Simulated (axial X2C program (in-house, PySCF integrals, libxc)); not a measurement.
## Relativistic diatomic calculation for LvS⁺

- system: LvS⁺, single determinant with Ω = 3/2 (not the lowest found). The distance is the PBE0 minimum at charge 1.
- method: expectation values, HF and Kohn-Sham, two-component X2C with atomic mean-field Coulomb and Gaunt terms, Lv dyall-cv3z, S dyall-av3z (cores contracted) (axial X2C program (in-house, PySCF integrals, libxc))

## The input
```
{"zs": [116, 16], "q": 1, "bas": ["dyall-cv3z", "dyall-av3z"], "r0": 2.69, "levels": ["PBE0", "HF", "LDA", "PBE", "r2SCAN"], "nst": 3}
```

The line is the task of a batch: nuclear charges, charge, bases, the levels to run, a first guess of the distance and further settings. This report covers the levels named above. The log is that of the reference distance, started from orbitals converged before.

The run was one of a batch that the task file lists, launched with:
```bash
python <driver script> task.json out
```

## Output
```
two-component X2C + atomic mean field  PBE0
basis functions 244  fitting functions 1217  grid points 5082
iter        total energy     max residual
   1     -52524.974898642     1.31e-05
   2     -52524.974898654     1.71e-05
   3     -52524.974898663     4.65e-06
   4     -52524.974898666     2.61e-06
   5     -52524.974898667     1.10e-06
converged
one-electron -70927.88789542  Coulomb 18901.97728956  exact exchange -196.53520068  xc functional -608.76228423  nuclear repulsion 377.31575239  atomic mean-field constant -71.08256029
```

## Expectation values by level of theory

```tsv
quantity	PBE0	HF	LDA	PBE	r2SCAN
effective field for an electron dipole moment (GV/cm)	30.1	107	24.8	25.2	34.3
field gradient at the first nucleus (a.u.)	14.9	17.4	13.6	14.2	15.8
field gradient at the second nucleus (a.u.)	0.0152	0.149	−0.0910	−0.0974	−0.139
A∥/gI, first nucleus (MHz)	255	936	353	297	365
A∥/gI, second nucleus (MHz)	200	223	201	193	212
```

Each column comes from one determinant, in a basis with contracted cores. The levels disagree widely: the effective field runs from 24.8 to 107 GV/cm, A∥/gI at the first nucleus runs from 255 to 936 MHz and the field gradient at the second nucleus runs from −0.139 to 0.149 a.u. They may not all have settled in the same state, and these values aren't reliable properties of the molecule.

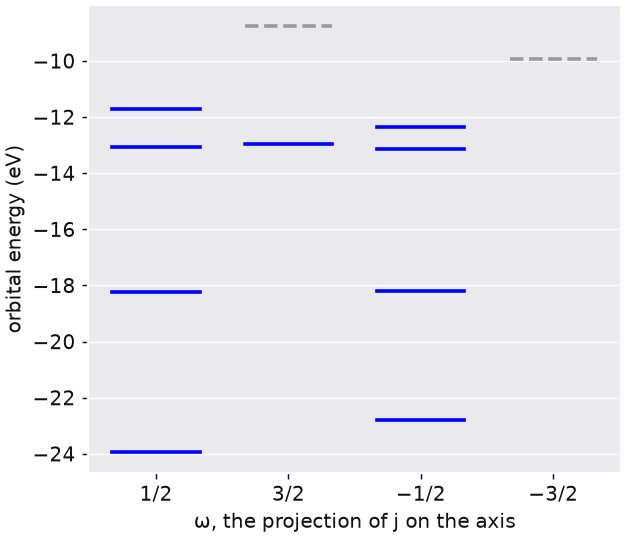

*Orbital energies (PBE0) near the frontier at 2.60 Å, filled (solid) and empty (dashed).*

The highest filled spinor (1/2; 92 % S p, 3 % Lv d) lies at −11.70 eV, the lowest empty one (−3/2; 56 % S p, 40 % Lv p) at −9.93 eV.

## Results in brief

```
   quantity                                                                 value
    outcome                       converged; the levels of theory disagree widely
   hardware  1 thread of Arm Neoverse N1, 16 GiB of memory available, shared host
  wall time                                                                 8.4 s
peak memory                                                               0.5 GiB
```
